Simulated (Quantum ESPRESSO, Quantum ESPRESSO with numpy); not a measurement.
## SnI2 (invented, fluorite type): electron mobility, acoustic against temperature, fitted and tested on a withheld row

System: SnI2 (invented, fluorite type), 1 Sn and 2 I in the cell, space group Fm-3m. Cell as run: a = 5.438, b = 5.438, c = 5.438 Å, angles 60.0, 60.0, 60.0°, 3 atoms. From the study “What limits the mobility in SnI2 (invented, fluorite type)”.

Method: DFT PBEsol, scalar-relativistic, plane waves, PseudoDojo norm-conserving pseudopotentials (Quantum ESPRESSO 7.5). Settings shared by all rows: cutoff 72 Ry, fixed occupations. The relaxation-time mobilities include in-scattering, computed again from the inputs after a first pass without it. The continuum model cannot tell whether a carrier traps itself on a few atoms, as holes do in many halides and oxides. Two models stand side by side: the polaron model dresses the carrier and counts polar modes alone, while the relaxation-time model keeps the bare mass and adds acoustic and impurity scattering, so their mobilities need not agree. Hellwarth's formula also reads low where kT is well under the phonon energy, by about 3kT/2ħω. These are closed-form models on parabolic, isotropic bands, good for trends.

Models at n = N_ionised = 1e16 cm^-3; no intervalley or optical deformation scattering.

The table, with one value held back:

| temperature (K) | electron mobility, acoustic (cm²/Vs) |
| --- | --- |
| 100 | 28200 |
| 150 | 15400 |
| 200 | 9980 |
| 300 | 5430 |
| 400 | 3530 |
| 500 | ? |
| 700 | 1520 |

**Question.** What electron mobility, acoustic should the row at temperature = 500 K hold? Fit a suitable law to the other rows.

**Law.** Phonon-limited mobilities often follow a power of the temperature over a limited range, a straight line of ln μ against ln T. Only rows from 200 K up are used. In symbols, ln μ = c0 + c1 ln T, with electron mobility, acoustic in cm²/Vs.

**Fit.** Least squares on 4 rows: the means are 5.88617 for ln T and 8.3259 for ln μ; the sums about the means are Sxx = 0.832076 and Sxy = -1.24972. So c1 = Sxy/Sxx = -1.5019 and c0 = 8.3259 − c1 × 5.88617 = 17.166.

| temperature (K) | ln T | ln μ | computed | fit | computed − fit |
| --- | --- | --- | --- | --- | --- |
| 200 | 5.2983 | 9.2083 | 9980 | 9981.4 | -1.4 |
| 300 | 5.7038 | 8.5997 | 5430 | 5428.7 | 1.3 |
| 400 | 5.9915 | 8.1691 | 3530 | 3524.0 | 6.0 |
| 700 | 6.5511 | 7.3265 | 1520 | 1520.7 | -0.7 |

The exponent is c1 = -1.5, so μ goes as T^-1.5 over this range. This recovers the T^(−3/2) law that the deformation-potential formula has built in.

**Prediction.** At temperature = 500 K, ln T = 6.2146, the fit gives ln μ = 7.8323, so the law predicts 2520.7 cm²/Vs. The computed value is 2530 cm²/Vs, 9.3 above the prediction (0.4 % of it). The row lies between fitted rows, so this is an interpolation.

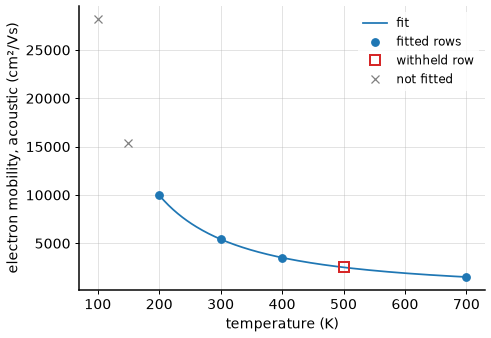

The rows, the fitted law and the withheld row.

Measured cost of this study's runs, whether or not they are used above (PBEsol, SnI2, 3 atoms, cutoff 72 Ry), on shared hosts:

| program | run | k-mesh | dense mesh | hardware | runs | wall time |
| --- | --- | --- | --- | --- | --- | --- |
| Quantum ESPRESSO's pw.x | SCF | 4×4×4 | – | 4 MPI ranks of Arm Neoverse V1 | 5 | 6.8 to 15 s each |
| Quantum ESPRESSO's pw.x | cell relaxation | 6×6×6 | – | 4 MPI ranks of Arm Neoverse V1 | 1 | 89 s |
| Quantum ESPRESSO's pw.x | SCF | 6×6×6 | – | 4 MPI ranks of Arm Neoverse V1 | 1 | 18 s |
| Quantum ESPRESSO's pw.x | states at fixed density | 14×14×14 | 14×14×14 | 4 MPI ranks of Arm Neoverse V1 | 1 | 59 s |
| Quantum ESPRESSO's pw.x | bands at fixed density | – | – | 4 MPI ranks of Arm Neoverse V1 | 10 | 3.7 to 86 s each |
| Quantum ESPRESSO's pw.x | relaxation of atoms | 4×4×4 | – | 4 MPI ranks of Arm Neoverse V1 | 2 | 62 to 64 s each |
| Quantum ESPRESSO's ph.x | phonons by linear response | 6×6×6 | – | 4 MPI ranks of Arm Neoverse V1 | 1 | 6.5 min |
| Quantum ESPRESSO's dynmat.x | zone-centre modes, IR and Raman | 6×6×6 | – | 1 thread of Arm Neoverse V1 | 2 | 0.46 s each |

Each time is that of one step. Some steps read the files of earlier runs, which need not all be listed here.

[Hosts, paths, dates, database ids (printed as entryN), source tags and the programs' standing remarks are cut or masked in the printed files.]
